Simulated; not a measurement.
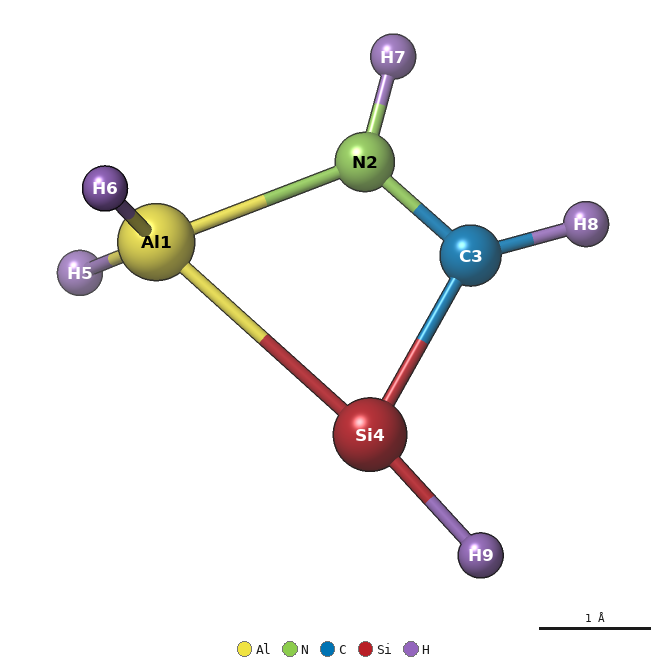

Orthographic view. Depth is shown by fading: the farther an atom, the more it takes the colour of the background. Charge +1, singlet. The computed structure is the end point of a PBE0-D4/def2-TZVP optimisation. No frequency run is at hand to confirm it as a minimum.

Write a Z-matrix (Å, degrees) in the order of the atom numbers, with these reference atoms: 2 to 1; 3 to 2, 1; 4 to 3, 2, 1; 5 to 1, 2, 3; 6 to 1, 5, 2; 7 to 2, 3, 4; 8 to 3, 2, 7; 9 to 4, 3, 8.

```
Al 
N    1   2.044
C    2   1.282   1   115.5
Si   3   1.921   2   103.5   1     0.0
H    1   1.568   2   108.4   3  -102.0
H    1   1.568   5   136.2   2   146.0
H    2   1.023   3   117.2   4   180.0
H    3   1.091   2   121.4   7     0.0
H    4   1.492   3   109.7   8     0.1
```

The PBE0-D4/def2-TZVP run behind this (9 atoms in its input) took 33 s on 2 threads of Arm Neoverse V2. The host was shared, so the time is rough. The program was a development build.
